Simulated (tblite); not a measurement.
## Geometry relaxation of C₅H₉FSSi (part 1 of 2)

The run: geometry relaxation of C₅H₉FSSi. Method and program: GFN2-xTB geometry optimisation, gas phase (tblite 0.8.0).

It belongs to a series of runs on one base structure; here: O replaced by S.

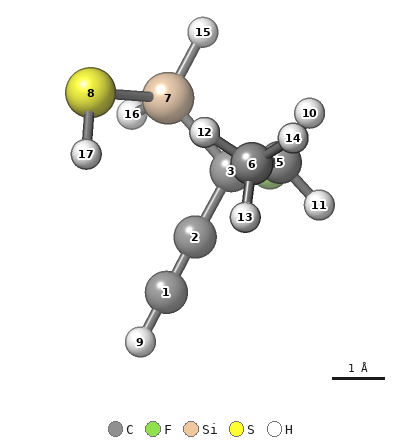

Figure 1. The structure as given in the input (ball-and-stick view, seen at a tilt; atoms are numbered from 1 in the order of the input). Bond lengths as drawn: C–C 1.21 to 1.49 Å, C–F 1.40 Å, C–H 1.08 to 1.14 Å, C–Si 1.87 Å, H–S 1.41 Å, H–Si 1.44 to 1.49 Å and S–Si 2.13 Å.

Input:
```
{"job": {"kind": "relax", "xc": "GFN2-xTB", "basis": "xTB"}, "charge": 0, "multiplicity": 1}
C     -1.587500    -0.395200     2.094000
C     -1.045100    -0.601800     1.037900
C     -0.361000    -0.860300    -0.224700
F     -0.678100    -2.159900    -0.631000
C      1.091800    -0.804500    -0.048600
C      1.682800     0.475600     0.438700
Si    -1.062600     0.211800    -1.586000
S     -0.990200     2.299100    -1.150300
H     -2.080600    -0.211600     3.037500
H      1.569400    -1.090900    -1.014400
H      1.381500    -1.595100     0.684600
H      1.305700     1.391300    -0.050600
H      1.672600     0.594100     1.559300
H      2.784800     0.429200     0.157700
H     -0.425600    -0.061800    -2.852900
H     -2.494700    -0.171200    -1.682200
H     -0.770300     2.563300     0.221200
```

The first line tells a small driver script what to run in tblite; the rest is the geometry in Å.

Hardware: 1 CPU thread, shared host.

Command:
```bash
OMP_NUM_THREADS=1 python <driver script> task.json out
```

Output:
```
step      E/eV     max force
  0    -678.48944    2.459
  1    -678.73687    1.080
  2    -678.79696    1.294
  3    -678.79549    2.901
  4    -678.84744    0.576
  5    -678.87840    0.518
  6    -678.91776    1.002
  7    -678.93236    0.626
  8    -678.94683    0.253
  9    -678.95782    0.545
 10    -678.96785    0.543
 11    -678.97236    0.244
 12    -678.97454    0.141
 13    -678.97660    0.256
 14    -678.97947    0.350
 15    -678.98270    0.284
 16    -678.98565    0.128
 17    -678.98819    0.203
 18    -678.99093    0.332
 19    -678.99439    0.347
 20    -678.99829    0.216
 21    -679.00206    0.157
 22    -679.00538    0.237
 23    -679.00833    0.269
 24    -679.01107    0.179
 25    -679.01351    0.113
 26    -679.01556    0.169
 27    -679.01743    0.210
 28    -679.01949    0.174
 29    -679.02180    0.110
 30    -679.02396    0.121
 31    -679.02557    0.147
 32    -679.02663    0.099
 33    -679.02744    0.082
 34    -679.02828    0.102
 35    -679.02908    0.163
 36    -679.02985    0.135
 37    -679.03050    0.083
 38    -679.03130    0.090
 39    -679.03173    0.111
 40    -679.03241    0.091
 41    -679.03280    0.050
 42    -679.03321    0.055
 43    -679.03365    0.093
 44    -679.03416    0.095
 45    -679.03461    0.061
 46    -679.03496    0.038
 47    -679.03530    0.067
 48    -679.03570    0.089
 49    -679.03611    0.073
 50    -679.03644    0.041
 51    -679.03670    0.042
 52    -679.03698    0.066
 53    -679.03735    0.074
 54    -679.03774    0.068
 55    -679.03802    0.041
 56    -679.03820    0.033
 57    -679.03835    0.041
 58    -679.03854    0.044
 59    -679.03877    0.047
 60    -679.03899    0.033
 61    -679.03919    0.038
 62    -679.03940    0.036
 63    -679.03969    0.049
 64    -679.04011    0.055
 65    -679.04066    0.076
 66    -679.04123    0.074
 67    -679.04175    0.066
 68    -679.04231    0.065
 69    -679.04297    0.071
 70    -679.04376    0.125
 71    -679.04454    0.095
 72    -679.04528    0.068
 73    -679.04600    0.075
 74    -679.04696    0.152
 75    -679.04811    0.212
 76    -679.04932    0.178
 77    -679.05020    0.078
 78    -679.05091    0.090
 79    -679.05133    0.110
 80    -679.05184    0.119
 81    -679.05225    0.060
 82    -679.05254    0.035
 83    -679.05271    0.053
 84    -679.05288    0.061
 85    -679.05301    0.046
 86    -679.05308    0.014
 87    -679.05311    0.013
 88    -679.05314    0.020
 89    -679.05319    0.022
 90    -679.05324    0.020
 91    -679.05329    0.014
 92    -679.05333    0.013
 93    -679.05337    0.020
 94    -679.05342    0.023
 95    -679.05348    0.018
 96    -679.05353    0.016
 97    -679.05357    0.017
 98    -679.05362    0.015
 99    -679.05366    0.018
100    -679.05370    0.014
101    -679.05372    0.012
102    -679.05374    0.010
```

Trajectory as extended XYZ (Å, eV, eV/Å), 13 of the 103 frames kept, from step=0 to step=102:
```
17
Properties=species:S:1:pos:R:3:forces:R:3 step=0 energy=-678.48944
C    -1.5875   -0.3952    2.0940   -0.1090   0.0250   0.1460
C    -1.0451   -0.6018    1.0379   -0.3130   0.1200   0.6330
C    -0.3610   -0.8603   -0.2247   -1.3700  -0.0880   0.9700
F    -0.6781   -2.1599   -0.6310   -0.1430  -0.3980  -0.0990
C     1.0918   -0.8045   -0.0486    1.9340  -1.3650   0.0790
C     1.6828    0.4756    0.4387    2.0820   1.2100   0.4970
Si   -1.0626    0.2118   -1.5860   -1.3060   0.2850  -0.4030
S    -0.9902    2.2991   -1.1503    0.1690   0.9380   0.9140
H    -2.0806   -0.2116    3.0375    0.4940  -0.1760  -0.9590
H     1.5694   -1.0909   -1.0144   -0.2740   0.1530   0.4190
H     1.3815   -1.5951    0.6846   -0.0970   0.2240  -0.4220
H     1.3057    1.3913   -0.0506   -0.0060  -0.5780   0.3460
H     1.6726    0.5941    1.5593   -0.3500  -0.0780  -1.1810
H     2.7848    0.4292    0.1577   -1.1040   0.2140   0.4670
H    -0.4256   -0.0618   -2.8529    0.2780   0.1100  -0.1400
H    -2.4947   -0.1712   -1.6822    0.3590   0.1540   0.0390
H    -0.7703    2.5633    0.2212   -0.2440  -0.7490  -1.3070
17
Properties=species:S:1:pos:R:3:forces:R:3 step=8 energy=-678.94683
C    -1.6007   -0.3948    2.1074   -0.0730   0.0430   0.1590
C    -1.0434   -0.6151    1.0718    0.1420   0.1070  -0.0630
C    -0.3734   -0.8508   -0.1866    0.0300   0.0630   0.1040
F    -0.7092   -2.1565   -0.6090   -0.0090   0.1000  -0.0670
C     1.1540   -0.8446   -0.0325    0.0610   0.0770  -0.0700
C     1.7652    0.4742    0.4346   -0.1390   0.0500   0.0720
Si   -1.1372    0.2694   -1.5853    0.0120  -0.0930   0.0570
S    -0.9960    2.3989   -1.1956   -0.0080  -0.2420   0.0740
H    -2.0768   -0.2079    3.0242   -0.0070  -0.0180  -0.0270
H     1.5634   -1.1007   -1.0085    0.0600  -0.0900  -0.1080
H     1.4281   -1.6396    0.6701   -0.0260   0.0290  -0.0860
H     1.2982    1.3304   -0.0452    0.0780  -0.0490  -0.1940
H     1.6233    0.6042    1.5036    0.0410  -0.0450   0.1030
H     2.8340    0.4979    0.2130   -0.1860  -0.0610   0.0860
H    -0.3925   -0.0005   -2.8128   -0.0020   0.1040   0.0800
H    -2.5405   -0.1412   -1.6839    0.1170   0.1340   0.0410
H    -0.8036    2.3889    0.1247   -0.0900  -0.1080  -0.1620
17
Properties=species:S:1:pos:R:3:forces:R:3 step=17 energy=-678.98819
C    -1.5917   -0.3782    2.1223   -0.0530   0.0250   0.1040
C    -0.9889   -0.5682    1.1054   -0.0260  -0.0680  -0.1900
C    -0.3587   -0.8321   -0.1701    0.0060   0.0330  -0.0240
F    -0.7348   -2.1270   -0.5971   -0.0210  -0.0090   0.1140
C     1.1663   -0.8477   -0.0526    0.0090   0.0160  -0.0480
C     1.7542    0.4699    0.4322   -0.0420  -0.0060   0.0370
Si   -1.1252    0.2536   -1.5846   -0.0060   0.0640   0.0050
S    -1.0043    2.3682   -1.2085    0.0260   0.0020   0.0440
H    -2.0935   -0.2111    3.0295    0.0470   0.0170  -0.0160
H     1.5746   -1.0924   -1.0332    0.0030  -0.0450  -0.0900
H     1.4423   -1.6528    0.6349    0.0200   0.0030  -0.0240
H     1.3238    1.3141   -0.1012    0.0900  -0.0230  -0.0640
H     1.5620    0.6054    1.4927   -0.0210   0.0350   0.0590
H     2.8290    0.4710    0.2705   -0.0050   0.0180   0.0480
H    -0.3558    0.0373   -2.8029   -0.0300  -0.0370   0.0330
H    -2.5394   -0.0987   -1.6543    0.0590  -0.0400  -0.0200
H    -0.8668    2.3007    0.1073   -0.0570   0.0150   0.0320
17
Properties=species:S:1:pos:R:3:forces:R:3 step=26 energy=-679.01556
C    -1.5655   -0.3477    2.1231   -0.0760   0.0340   0.1140
C    -0.9741   -0.5111    1.0955    0.0760  -0.1300  -0.0760
C    -0.3564   -0.8288   -0.1724    0.0330   0.0610  -0.0090
F    -0.7716   -2.1334   -0.5208    0.0520   0.0310  -0.0290
C     1.1714   -0.8488   -0.0929    0.0290  -0.0100   0.0000
C     1.7514    0.4606    0.4234   -0.0220  -0.0100   0.0140
Si   -1.1024    0.2603   -1.5865   -0.0580   0.0200  -0.0340
S    -0.9761    2.3664   -1.1589    0.0130  -0.0850   0.0170
H    -2.0671   -0.1916    3.0309    0.0200   0.0590   0.0230
H     1.5640   -1.0679   -1.0872   -0.0040   0.0030  -0.0580
H     1.4694   -1.6708    0.5615   -0.0030  -0.0290   0.0720
H     1.4311    1.2980   -0.1922    0.0360  -0.0030   0.0010
H     1.4329    0.6364    1.4482   -0.0410   0.0420   0.0180
H     2.8372    0.4243    0.4088    0.0120  -0.0410  -0.0160
H    -0.3318    0.0289   -2.7994   -0.0180   0.0320   0.0070
H    -2.5092   -0.1103   -1.6519   -0.0250  -0.0030  -0.0590
H    -1.0101    2.2476    0.1609   -0.0250   0.0300   0.0140
17
Properties=species:S:1:pos:R:3:forces:R:3 step=34 energy=-679.02828
C    -1.5570   -0.3232    2.1256   -0.0050   0.0220   0.0830
C    -0.9619   -0.5337    1.1080    0.0310  -0.0290  -0.0930
C    -0.3533   -0.8316   -0.1697   -0.0240  -0.0060  -0.0510
F    -0.7526   -2.1355   -0.5339   -0.0050  -0.0510  -0.0130
C     1.1760   -0.8475   -0.1034   -0.0160  -0.0130   0.0110
C     1.7576    0.4556    0.4242   -0.0350  -0.0060  -0.0290
Si   -1.1176    0.2524   -1.5815   -0.0120   0.0580  -0.0220
S    -0.9544    2.3487   -1.1214   -0.0440  -0.0450  -0.0130
H    -2.0339   -0.1405    3.0420    0.0030   0.0240   0.0030
H     1.5560   -1.0584   -1.1057    0.0200   0.0110   0.0050
H     1.4743   -1.6758    0.5434    0.0100  -0.0290   0.0510
H     1.5056    1.2838   -0.2320    0.0100   0.0420  -0.0150
H     1.3679    0.6680    1.4177    0.0230   0.0120   0.0120
H     2.8401    0.3857    0.4809    0.0150  -0.0220   0.0220
H    -0.3390    0.0491   -2.7953   -0.0080   0.0190   0.0290
H    -2.5223   -0.1253   -1.7016    0.0470   0.0240   0.0190
H    -1.0925    2.2401    0.1926   -0.0100  -0.0110   0.0030
17
Properties=species:S:1:pos:R:3:forces:R:3 step=42 energy=-679.03321
C    -1.5251   -0.3065    2.1286   -0.0350   0.0080   0.0180
C    -0.9684   -0.5523    1.0969    0.0400   0.0040  -0.0370
C    -0.3570   -0.8489   -0.1798   -0.0060   0.0330  -0.0300
F    -0.7482   -2.1529   -0.5521    0.0160   0.0040  -0.0040
C     1.1732   -0.8527   -0.1024   -0.0140   0.0150   0.0070
C     1.7556    0.4532    0.4220   -0.0050  -0.0110   0.0040
Si   -1.1189    0.2539   -1.5800   -0.0080   0.0350  -0.0270
S    -0.9794    2.3456   -1.1036   -0.0200  -0.0310   0.0140
H    -2.0038   -0.0985    3.0389    0.0240   0.0070   0.0090
H     1.5650   -1.0577   -1.1019   -0.0050  -0.0400   0.0270
H     1.4714   -1.6769    0.5526    0.0000   0.0060  -0.0040
H     1.5512    1.2814   -0.2535   -0.0100  -0.0380   0.0000
H     1.3431    0.6935    1.4000   -0.0130  -0.0070   0.0000
H     2.8333    0.3530    0.5217    0.0130   0.0190  -0.0040
H    -0.3334    0.0769   -2.7913    0.0070   0.0000  -0.0020
H    -2.5227   -0.1175   -1.7110    0.0210  -0.0080   0.0140
H    -1.1429    2.2184    0.2052   -0.0070   0.0050   0.0150
17
Properties=species:S:1:pos:R:3:forces:R:3 step=51 energy=-679.03670
C    -1.5103   -0.2885    2.1163    0.0120   0.0140   0.0210
C    -0.9658   -0.5491    1.0814    0.0120  -0.0060  -0.0290
C    -0.3549   -0.8475   -0.1956    0.0110   0.0090  -0.0040
F    -0.7410   -2.1502   -0.5757   -0.0330   0.0100   0.0070
C     1.1738   -0.8629   -0.0968    0.0010   0.0100   0.0100
C     1.7546    0.4461    0.4200    0.0030  -0.0020   0.0000
Si   -1.1158    0.2636   -1.5912    0.0080   0.0110   0.0220
S    -1.0208    2.3493   -1.0769    0.0030  -0.0310   0.0040
H    -1.9555   -0.0650    3.0400   -0.0100  -0.0070  -0.0110
H     1.5776   -1.0917   -1.0862    0.0010  -0.0030   0.0200
H     1.4533   -1.6801    0.5750    0.0030   0.0040   0.0020
H     1.5674    1.2615   -0.2754   -0.0090  -0.0110   0.0120
H     1.3219    0.7028    1.3853   -0.0220   0.0020  -0.0170
H     2.8294    0.3468    0.5491    0.0120  -0.0030  -0.0300
H    -0.3183    0.1052   -2.7985   -0.0200   0.0170   0.0160
H    -2.5165   -0.1252   -1.7100    0.0320  -0.0110  -0.0250
H    -1.1861    2.1969    0.2294   -0.0030  -0.0030   0.0040
```

Timing: the GFN2-xTB geometry optimisation behind this (17 atoms in its input) needed 1.3 s of wall time on one thread of Arm Neoverse N1, with a peak memory of 0.18 GiB. The machine was shared, so the time is rough.
